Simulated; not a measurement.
## CH6OSi: molecular dynamics (part 1 of 4)

The run: molecular dynamics of CH6OSi. Method and program: RHF/cc-pVDZ.

It belongs to a series of runs on one base structure; here: dynamics from the last frame of an earlier run.

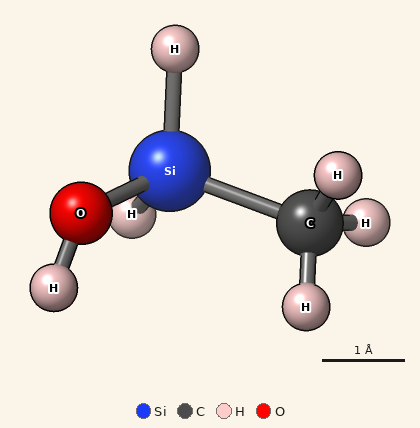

Fig. 1: The starting structure (ball-and-stick view, seen at a tilt). Bond lengths as drawn: C–H 1.07 to 1.09 Å, C–Si 1.89 Å, H–O 0.98 Å, H–Si 1.50 to 1.51 Å and O–Si 1.67 Å.

Input file:
```yaml
crystal:
  periodic: [false, false, false]
  atoms:
    - { symbol: Si, position_ang: [0.038169, -0.026343, -0.036632] }
    - { symbol: C, position_ang: [-0.026756, 0.018094, 1.85326] }
    - { symbol: H, position_ang: [-1.030828, 0.204123, 2.193665] }
    - { symbol: H, position_ang: [0.253779, -0.926017, 2.32127] }
    - { symbol: H, position_ang: [0.595922, 0.835075, 2.160382] }
    - { symbol: H, position_ang: [1.462377, 0.320227, -0.403373] }
    - { symbol: O, position_ang: [-0.876036, 1.22452, -0.651137] }
    - { symbol: H, position_ang: [-1.854945, 1.249275, -0.662281] }
    - { symbol: H, position_ang: [-0.549489, -1.299647, -0.568684] }
basis:
  gaussian: { orbitals: cc-pVDZ }
hamiltonian:
  xc: hf
md:
  timestep: 0.5
  n_steps: 100
  ensemble: nvt_nose_hoover
  temperature: 400.0
  initial_velocities: maxwell_boltzmann
  seed: 314840
  nose_hoover: { tau: 50.0, chain_length: 5 }
```

Launched with:
```bash
dft run input.yaml --threads 1 --pin off --max-ram 2048MiB --backend cpu --events-out ev --progress --plain --runs-dir out
```

What the program printed:
```
Engine: dft, aarch64-unknown-linux-gnu
Functional definition: HF
  exchange = exact_x
  correlation = 0
810 factors; integrals over basis functions are off by at most 3.5e-4 eV
mean field evaluation 1: about -11023.0099 eV, gradient 3.6e1 eV
mean field evaluation 2: about -11023.0692 eV, gradient 3.6e1 eV
mean field evaluation 4: about -11025.9414 eV, gradient 3.1e0 eV
mean field evaluation 8: about -11025.9754 eV, gradient 1.1e-4 eV
mean field -11025.97542871 eV, -405.1971233305 hartree, gradient 2.1e-5 eV, S^2 0.000000; 0 other end points of the search recorded, 0 dependent functions left out
the calculation of the forces begins
reference -11025.97542871 eV, -405.1971233305 hartree; 17, 17 occupied and 59, 59 virtual orbitals, 810 factors
md step     0: t =     0.00 fs  T =   400.0 K  F+E_penalty+E_count = -11025.97542871 eV  E_kin = 0.361928 eV  conserved = -11025.61350071 eV  (31 SCF iters)
these checks for a lower state are left out or cut short: starts, cluster_reference, orbital_swaps, neighbouring_geometries, increment
810 factors; integrals over basis functions are off by at most 3.5e-4 eV
mean field evaluation 16: about -11026.0076 eV, gradient 1.6e-3 eV
mean field -11026.00757466 eV, -405.1983046724 hartree, gradient 1.2e-5 eV, S^2 0.000000; 0 other end points of the search recorded, 0 dependent functions left out
the calculation of the forces begins
reference -11026.00757466 eV, -405.1983046724 hartree; 17, 17 occupied and 59, 59 virtual orbitals, 810 factors
md step     1: t =     0.50 fs  T =   434.0 K  F+E_penalty+E_count = -11026.00757466 eV  E_kin = 0.392734 eV  conserved = -11025.61483989 eV  (30 SCF iters)
[... from here on the SCF iterations and repeated set-up lines of each step are left out, up to the last step ...]
md step     2: t =     1.00 fs  T =   425.0 K  F+E_penalty+E_count = -11025.99962921 eV  E_kin = 0.384584 eV  conserved = -11025.61503775 eV  (30 SCF iters)
md step     3: t =     1.50 fs  T =   373.3 K  F+E_penalty+E_count = -11025.95112639 eV  E_kin = 0.337810 eV  conserved = -11025.61329923 eV  (30 SCF iters)
md step     4: t =     2.00 fs  T =   309.6 K  F+E_penalty+E_count = -11025.89051429 eV  E_kin = 0.280127 eV  conserved = -11025.61036677 eV  (31 SCF iters)
md step     5: t =     2.50 fs  T =   279.8 K  F+E_penalty+E_count = -11025.86199825 eV  E_kin = 0.253149 eV  conserved = -11025.60883638 eV  (32 SCF iters)
md step     6: t =     3.00 fs  T =   306.9 K  F+E_penalty+E_count = -11025.88802000 eV  E_kin = 0.277725 eV  conserved = -11025.61030525 eV  (32 SCF iters)
md step     7: t =     3.50 fs  T =   369.3 K  F+E_penalty+E_count = -11025.94721186 eV  E_kin = 0.334146 eV  conserved = -11025.61311707 eV  (32 SCF iters)
md step     8: t =     4.00 fs  T =   422.7 K  F+E_penalty+E_count = -11025.99712952 eV  E_kin = 0.382481 eV  conserved = -11025.61475281 eV  (31 SCF iters)
md step     9: t =     4.50 fs  T =   438.0 K  F+E_penalty+E_count = -11026.01070435 eV  E_kin = 0.396284 eV  conserved = -11025.61457889 eV  (31 SCF iters)
md step    10: t =     5.00 fs  T =   414.0 K  F+E_penalty+E_count = -11025.98784615 eV  E_kin = 0.374628 eV  conserved = -11025.61342392 eV  (31 SCF iters)
md step    11: t =     5.50 fs  T =   367.9 K  F+E_penalty+E_count = -11025.94483543 eV  E_kin = 0.332909 eV  conserved = -11025.61217366 eV  (32 SCF iters)
md step    12: t =     6.00 fs  T =   320.5 K  F+E_penalty+E_count = -11025.90091842 eV  E_kin = 0.289959 eV  conserved = -11025.61124784 eV  (32 SCF iters)
md step    13: t =     6.50 fs  T =   288.0 K  F+E_penalty+E_count = -11025.87101209 eV  E_kin = 0.260593 eV  conserved = -11025.61075510 eV  (32 SCF iters)
md step    14: t =     7.00 fs  T =   279.4 K  F+E_penalty+E_count = -11025.86320400 eV  E_kin = 0.252844 eV  conserved = -11025.61075433 eV  (32 SCF iters)
md step    15: t =     7.50 fs  T =   294.6 K  F+E_penalty+E_count = -11025.87746879 eV  E_kin = 0.266580 eV  conserved = -11025.61135695 eV  (32 SCF iters)
md step    16: t =     8.00 fs  T =   322.9 K  F+E_penalty+E_count = -11025.90417892 eV  E_kin = 0.292151 eV  conserved = -11025.61259073 eV  (32 SCF iters)
md step    17: t =     8.50 fs  T =   343.7 K  F+E_penalty+E_count = -11025.92444178 eV  E_kin = 0.311028 eV  conserved = -11025.61409097 eV  (31 SCF iters)
md step    18: t =     9.00 fs  T =   334.3 K  F+E_penalty+E_count = -11025.91659570 eV  E_kin = 0.302496 eV  conserved = -11025.61490248 eV  (31 SCF iters)
md step    19: t =     9.50 fs  T =   285.0 K  F+E_penalty+E_count = -11025.87091288 eV  E_kin = 0.257900 eV  conserved = -11025.61394013 eV  (33 SCF iters)
md step    20: t =    10.00 fs  T =   214.6 K  F+E_penalty+E_count = -11025.80447771 eV  E_kin = 0.194145 eV  conserved = -11025.61137289 eV  (30 SCF iters)
md step    21: t =    10.50 fs  T =   163.8 K  F+E_penalty+E_count = -11025.75648311 eV  E_kin = 0.148207 eV  conserved = -11025.60941804 eV  (31 SCF iters)
md step    22: t =    11.00 fs  T =   162.1 K  F+E_penalty+E_count = -11025.75557490 eV  E_kin = 0.146684 eV  conserved = -11025.61013837 eV  (32 SCF iters)
md step    23: t =    11.50 fs  T =   198.8 K  F+E_penalty+E_count = -11025.79113097 eV  E_kin = 0.179899 eV  conserved = -11025.61261585 eV  (32 SCF iters)
md step    24: t =    12.00 fs  T =   235.4 K  F+E_penalty+E_count = -11025.82575886 eV  E_kin = 0.212982 eV  conserved = -11025.61434396 eV  (32 SCF iters)
md step    25: t =    12.50 fs  T =   241.6 K  F+E_penalty+E_count = -11025.83108962 eV  E_kin = 0.218618 eV  conserved = -11025.61425946 eV  (33 SCF iters)
md step    26: t =    13.00 fs  T =   214.8 K  F+E_penalty+E_count = -11025.80528444 eV  E_kin = 0.194312 eV  conserved = -11025.61298852 eV  (33 SCF iters)
md step    27: t =    13.50 fs  T =   172.9 K  F+E_penalty+E_count = -11025.76568963 eV  E_kin = 0.156401 eV  conserved = -11025.61151521 eV  (33 SCF iters)
md step    28: t =    14.00 fs  T =   139.5 K  F+E_penalty+E_count = -11025.73427637 eV  E_kin = 0.126237 eV  conserved = -11025.61045142 eV  (33 SCF iters)
md step    29: t =    14.50 fs  T =   132.8 K  F+E_penalty+E_count = -11025.72756763 eV  E_kin = 0.120126 eV  conserved = -11025.61003252 eV  (33 SCF iters)
md step    30: t =    15.00 fs  T =   160.0 K  F+E_penalty+E_count = -11025.75224687 eV  E_kin = 0.144747 eV  conserved = -11025.61030081 eV  (33 SCF iters)
md step    31: t =    15.50 fs  T =   216.6 K  F+E_penalty+E_count = -11025.80412365 eV  E_kin = 0.196007 eV  conserved = -11025.61121017 eV  (33 SCF iters)
md step    32: t =    16.00 fs  T =   287.2 K  F+E_penalty+E_count = -11025.86892852 eV  E_kin = 0.259828 eV  conserved = -11025.61260632 eV  (33 SCF iters)
md step    33: t =    16.50 fs  T =   348.3 K  F+E_penalty+E_count = -11025.92521313 eV  E_kin = 0.315161 eV  conserved = -11025.61409532 eV  (33 SCF iters)
md step    34: t =    17.00 fs  T =   376.8 K  F+E_penalty+E_count = -11025.95118275 eV  E_kin = 0.340949 eV  conserved = -11025.61490130 eV  (32 SCF iters)
md step    35: t =    17.50 fs  T =   362.7 K  F+E_penalty+E_count = -11025.93694610 eV  E_kin = 0.328174 eV  conserved = -11025.61408355 eV  (31 SCF iters)
md step    36: t =    18.00 fs  T =   322.8 K  F+E_penalty+E_count = -11025.89770894 eV  E_kin = 0.292033 eV  conserved = -11025.61159218 eV  (31 SCF iters)
md step    37: t =    18.50 fs  T =   297.6 K  F+E_penalty+E_count = -11025.87219120 eV  E_kin = 0.269311 eV  conserved = -11025.60935627 eV  (32 SCF iters)
md step    38: t =    19.00 fs  T =   321.2 K  F+E_penalty+E_count = -11025.89337069 eV  E_kin = 0.290612 eV  conserved = -11025.60980857 eV  (30 SCF iters)
md step    39: t =    19.50 fs  T =   386.4 K  F+E_penalty+E_count = -11025.95450653 eV  E_kin = 0.349621 eV  conserved = -11025.61260664 eV  (30 SCF iters)
md step    40: t =    20.00 fs  T =   450.3 K  F+E_penalty+E_count = -11026.01396862 eV  E_kin = 0.407473 eV  conserved = -11025.61501645 eV  (33 SCF iters)
md step    41: t =    20.50 fs  T =   472.8 K  F+E_penalty+E_count = -11026.03378235 eV  E_kin = 0.427812 eV  conserved = -11025.61536588 eV  (30 SCF iters)
md step    42: t =    21.00 fs  T =   444.0 K  F+E_penalty+E_count = -11026.00556750 eV  E_kin = 0.401742 eV  conserved = -11025.61408117 eV  (30 SCF iters)
md step    43: t =    21.50 fs  T =   381.6 K  F+E_penalty+E_count = -11025.94658444 eV  E_kin = 0.345294 eV  conserved = -11025.61231544 eV  (32 SCF iters)
md step    44: t =    22.00 fs  T =   313.8 K  F+E_penalty+E_count = -11025.88313437 eV  E_kin = 0.283934 eV  conserved = -11025.61087913 eV  (32 SCF iters)
md step    45: t =    22.50 fs  T =   264.9 K  F+E_penalty+E_count = -11025.83755014 eV  E_kin = 0.239682 eV  conserved = -11025.61010413 eV  (32 SCF iters)
md step    46: t =    23.00 fs  T =   248.5 K  F+E_penalty+E_count = -11025.82214989 eV  E_kin = 0.224830 eV  conserved = -11025.61006823 eV  (32 SCF iters)
md step    47: t =    23.50 fs  T =   265.2 K  F+E_penalty+E_count = -11025.83745665 eV  E_kin = 0.239965 eV  conserved = -11025.61077129 eV  (32 SCF iters)
md step    48: t =    24.00 fs  T =   302.8 K  F+E_penalty+E_count = -11025.87219434 eV  E_kin = 0.273944 eV  conserved = -11025.61213781 eV  (32 SCF iters)
md step    49: t =    24.50 fs  T =   338.0 K  F+E_penalty+E_count = -11025.90505023 eV  E_kin = 0.305810 eV  conserved = -11025.61383165 eV  (32 SCF iters)
md step    50: t =    25.00 fs  T =   344.0 K  F+E_penalty+E_count = -11025.91086856 eV  E_kin = 0.311223 eV  conserved = -11025.61499891 eV  (30 SCF iters)
md step    51: t =    25.50 fs  T =   305.1 K  F+E_penalty+E_count = -11025.87437576 eV  E_kin = 0.276042 eV  conserved = -11025.61442484 eV  (30 SCF iters)
md step    52: t =    26.00 fs  T =   234.8 K  F+E_penalty+E_count = -11025.80753197 eV  E_kin = 0.212461 eV  conserved = -11025.61179062 eV  (30 SCF iters)
md step    53: t =    26.50 fs  T =   176.4 K  F+E_penalty+E_count = -11025.75154619 eV  E_kin = 0.159601 eV  conserved = -11025.60916008 eV  (31 SCF iters)
md step    54: t =    27.00 fs  T =   169.9 K  F+E_penalty+E_count = -11025.74542786 eV  E_kin = 0.153702 eV  conserved = -11025.60937817 eV  (31 SCF iters)
md step    55: t =    27.50 fs  T =   212.5 K  F+E_penalty+E_count = -11025.78623932 eV  E_kin = 0.192261 eV  conserved = -11025.61213715 eV  (32 SCF iters)
md step    56: t =    28.00 fs  T =   262.4 K  F+E_penalty+E_count = -11025.83310872 eV  E_kin = 0.237457 eV  conserved = -11025.61446170 eV  (31 SCF iters)
md step    57: t =    28.50 fs  T =   280.5 K  F+E_penalty+E_count = -11025.84891581 eV  E_kin = 0.253788 eV  conserved = -11025.61470272 eV  (30 SCF iters)
md step    58: t =    29.00 fs  T =   257.8 K  F+E_penalty+E_count = -11025.82633362 eV  E_kin = 0.233231 eV  conserved = -11025.61345588 eV  (31 SCF iters)
md step    59: t =    29.50 fs  T =   211.0 K  F+E_penalty+E_count = -11025.78177556 eV  E_kin = 0.190941 eV  conserved = -11025.61188411 eV  (30 SCF iters)
md step    60: t =    30.00 fs  T =   165.2 K  F+E_penalty+E_count = -11025.73854359 eV  E_kin = 0.149499 eV  conserved = -11025.61067240 eV  (30 SCF iters)
md step    61: t =    30.50 fs  T =   140.9 K  F+E_penalty+E_count = -11025.71546615 eV  E_kin = 0.127526 eV  conserved = -11025.61005749 eV  (32 SCF iters)
md step    62: t =    31.00 fs  T =   148.8 K  F+E_penalty+E_count = -11025.72220714 eV  E_kin = 0.134681 eV  conserved = -11025.61012654 eV  (33 SCF iters)
md step    63: t =    31.50 fs  T =   187.5 K  F+E_penalty+E_count = -11025.75743411 eV  E_kin = 0.169677 eV  conserved = -11025.61094109 eV  (32 SCF iters)
md step    64: t =    32.00 fs  T =   242.7 K  F+E_penalty+E_count = -11025.80805108 eV  E_kin = 0.219575 eV  conserved = -11025.61243055 eV  (32 SCF iters)
md step    65: t =    32.50 fs  T =   289.4 K  F+E_penalty+E_count = -11025.85105453 eV  E_kin = 0.261864 eV  conserved = -11025.61412320 eV  (32 SCF iters)
md step    66: t =    33.00 fs  T =   301.6 K  F+E_penalty+E_count = -11025.86181440 eV  E_kin = 0.272921 eV  conserved = -11025.61493413 eV  (32 SCF iters)
md step    67: t =    33.50 fs  T =   270.1 K  F+E_penalty+E_count = -11025.83092527 eV  E_kin = 0.244425 eV  conserved = -11025.61363271 eV  (31 SCF iters)
md step    68: t =    34.00 fs  T =   219.5 K  F+E_penalty+E_count = -11025.78100291 eV  E_kin = 0.198580 eV  conserved = -11025.61051006 eV  (31 SCF iters)
md step    69: t =    34.50 fs  T =   199.0 K  F+E_penalty+E_count = -11025.75951884 eV  E_kin = 0.180033 eV  conserved = -11025.60841097 eV  (31 SCF iters)
md step    70: t =    35.00 fs  T =   240.0 K  F+E_penalty+E_count = -11025.79710218 eV  E_kin = 0.217155 eV  conserved = -11025.60977640 eV  (31 SCF iters)
md step    71: t =    35.50 fs  T =   322.4 K  F+E_penalty+E_count = -11025.87381422 eV  E_kin = 0.291753 eV  conserved = -11025.61307666 eV  (31 SCF iters)
md step    72: t =    36.00 fs  T =   394.9 K  F+E_penalty+E_count = -11025.93990339 eV  E_kin = 0.357343 eV  conserved = -11025.61511043 eV  (31 SCF iters)
md step    73: t =    36.50 fs  T =   421.2 K  F+E_penalty+E_count = -11025.96163858 eV  E_kin = 0.381102 eV  conserved = -11025.61484555 eV  (30 SCF iters)
md step    74: t =    37.00 fs  T =   400.2 K  F+E_penalty+E_count = -11025.93930414 eV  E_kin = 0.362148 eV  conserved = -11025.61324285 eV  (30 SCF iters)
md step    75: t =    37.50 fs  T =   355.4 K  F+E_penalty+E_count = -11025.89529580 eV  E_kin = 0.321553 eV  conserved = -11025.61147634 eV  (31 SCF iters)
md step    76: t =    38.00 fs  T =   315.4 K  F+E_penalty+E_count = -11025.85640387 eV  E_kin = 0.285403 eV  conserved = -11025.61021234 eV  (32 SCF iters)
md step    77: t =    38.50 fs  T =   302.1 K  F+E_penalty+E_count = -11025.84252068 eV  E_kin = 0.273386 eV  conserved = -11025.60972699 eV  (32 SCF iters)
md step    78: t =    39.00 fs  T =   324.2 K  F+E_penalty+E_count = -11025.86144550 eV  E_kin = 0.293350 eV  conserved = -11025.61011085 eV  (32 SCF iters)
md step    79: t =    39.50 fs  T =   375.1 K  F+E_penalty+E_count = -11025.90712735 eV  E_kin = 0.339440 eV  conserved = -11025.61131270 eV  (32 SCF iters)
md step    80: t =    40.00 fs  T =   434.4 K  F+E_penalty+E_count = -11025.96063826 eV  E_kin = 0.393084 eV  conserved = -11025.61306009 eV  (31 SCF iters)
md step    81: t =    40.50 fs  T =   473.0 K  F+E_penalty+E_count = -11025.99502230 eV  E_kin = 0.427935 eV  conserved = -11025.61470762 eV  (30 SCF iters)
md step    82: t =    41.00 fs  T =   465.0 K  F+E_penalty+E_count = -11025.98606899 eV  E_kin = 0.420710 eV  conserved = -11025.61516565 eV  (31 SCF iters)
md step    83: t =    41.50 fs  T =   406.1 K  F+E_penalty+E_count = -11025.92906513 eV  E_kin = 0.367452 eV  conserved = -11025.61345109 eV  (30 SCF iters)
md step    84: t =    42.00 fs  T =   326.3 K  F+E_penalty+E_count = -11025.85190146 eV  E_kin = 0.295246 eV  conserved = -11025.61021251 eV  (32 SCF iters)
md step    85: t =    42.50 fs  T =   276.1 K  F+E_penalty+E_count = -11025.80313550 eV  E_kin = 0.249812 eV  conserved = -11025.60831322 eV  (32 SCF iters)
md step    86: t =    43.00 fs  T =   284.1 K  F+E_penalty+E_count = -11025.81050688 eV  E_kin = 0.257088 eV  conserved = -11025.60976437 eV  (31 SCF iters)
md step    87: t =    43.50 fs  T =   329.5 K  F+E_penalty+E_count = -11025.85309882 eV  E_kin = 0.298132 eV  conserved = -11025.61282240 eV  (32 SCF iters)
md step    88: t =    44.00 fs  T =   364.7 K  F+E_penalty+E_count = -11025.88492235 eV  E_kin = 0.329977 eV  conserved = -11025.61453243 eV  (32 SCF iters)
md step    89: t =    44.50 fs  T =   358.8 K  F+E_penalty+E_count = -11025.87731535 eV  E_kin = 0.324633 eV  conserved = -11025.61409249 eV  (32 SCF iters)
md step    90: t =    45.00 fs  T =   313.9 K  F+E_penalty+E_count = -11025.83339424 eV  E_kin = 0.284028 eV  conserved = -11025.61248905 eV  (32 SCF iters)
md step    91: t =    45.50 fs  T =   253.4 K  F+E_penalty+E_count = -11025.77556086 eV  E_kin = 0.229307 eV  conserved = -11025.61084177 eV  (32 SCF iters)
md step    92: t =    46.00 fs  T =   204.2 K  F+E_penalty+E_count = -11025.72868173 eV  E_kin = 0.184736 eV  conserved = -11025.60973814 eV  (33 SCF iters)
md step    93: t =    46.50 fs  T =   185.3 K  F+E_penalty+E_count = -11025.71017224 eV  E_kin = 0.167670 eV  conserved = -11025.60934303 eV  (33 SCF iters)
md step    94: t =    47.00 fs  T =   204.3 K  F+E_penalty+E_count = -11025.72656354 eV  E_kin = 0.184836 eV  conserved = -11025.60964408 eV  (33 SCF iters)
md step    95: t =    47.50 fs  T =   256.3 K  F+E_penalty+E_count = -11025.77323307 eV  E_kin = 0.231860 eV  conserved = -11025.61058848 eV  (33 SCF iters)
md step    96: t =    48.00 fs  T =   325.0 K  F+E_penalty+E_count = -11025.83527740 eV  E_kin = 0.294098 eV  conserved = -11025.61206458 eV  (32 SCF iters)
md step    97: t =    48.50 fs  T =   385.8 K  F+E_penalty+E_count = -11025.88984057 eV  E_kin = 0.349082 eV  conserved = -11025.61370968 eV  (33 SCF iters)
md step    98: t =    49.00 fs  T =   412.6 K  F+E_penalty+E_count = -11025.91267787 eV  E_kin = 0.373311 eV  conserved = -11025.61465659 eV  (32 SCF iters)
md step    99: t =    49.50 fs  T =   393.3 K  F+E_penalty+E_count = -11025.89193525 eV  E_kin = 0.355844 eV  conserved = -11025.61375559 eV  (31 SCF iters)
these checks for a lower state are left out or cut short: starts, cluster_reference, orbital_swaps, neighbouring_geometries, increment
810 factors; integrals over basis functions are off by at most 3.0e-4 eV
mean field -11025.84423537 eV, -405.1923020641 hartree, gradient 1.0e-5 eV, S^2 0.000000; 0 other end points of the search recorded, 0 dependent functions left out
the calculation of the forces begins
reference -11025.84423537 eV, -405.1923020641 hartree; 17, 17 occupied and 59, 59 virtual orbitals, 810 factors
810 factors; integrals over basis functions are off by at most 3.0e-4 eV
mean field evaluation 768: about -11025.8395 eV, gradient 7.8e-1 eV
mean field -11025.84423537 eV, -405.1923020641 hartree, gradient 1.0e-5 eV, S^2 0.000000; 1 other end points of the search recorded, 0 dependent functions left out
the calculation of the forces begins
reference -11025.84423537 eV, -405.1923020641 hartree; 17, 17 occupied and 59, 59 virtual orbitals, 810 factors
md step   100: t =    50.00 fs  T =   346.1 K  F+E_penalty+E_count = -11025.84423537 eV  E_kin = 0.313147 eV  conserved = -11025.61094551 eV  (33 SCF iters)
```

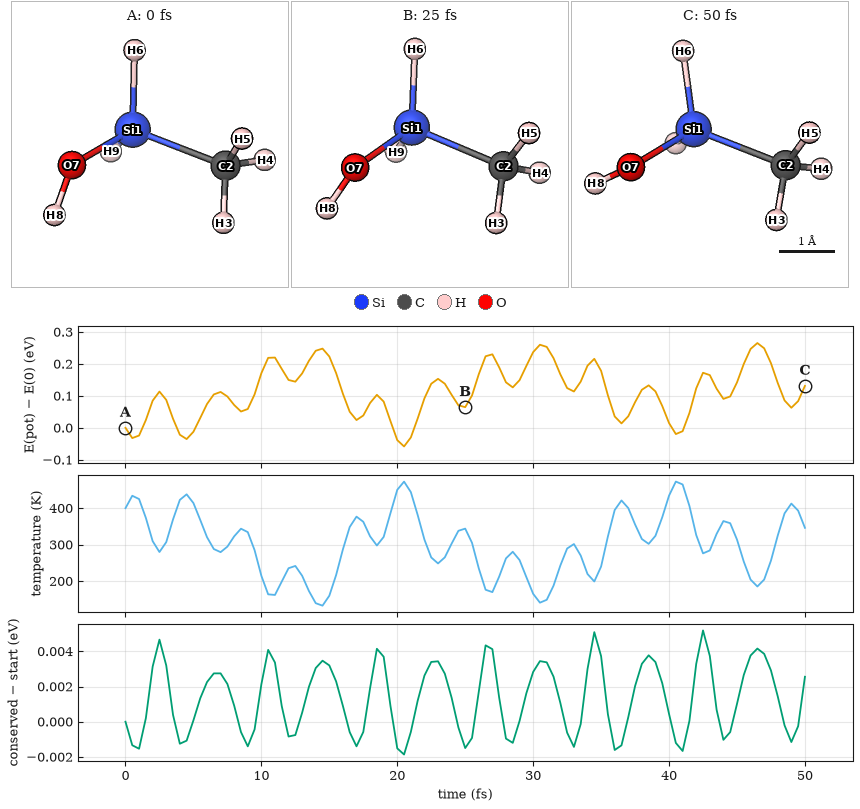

Fig. 2: Frames of the molecular dynamics (ball-and-stick, seen at a tilt) above the curves, on which the letters mark them. The trajectory kept here has 101 frames over 50 fs. The temperature starts at 400 K, ranges from 133 to 473 K and averages 295 K over the second half. The potential energy ends 0.131 eV above its first value. The conserved quantity stays within 0.0071 eV. After an unweighted best fit of the last frame on the first, the root-mean-square displacement is 0.26 Å, and H8 has moved furthest (0.52 Å).

Time and hardware: the run behind this (9 atoms in its input) took 1.8 min on one thread of Arm Neoverse V1, with a peak memory of 0.12 GiB. The host was shared, so the time is rough. The program was a development build.
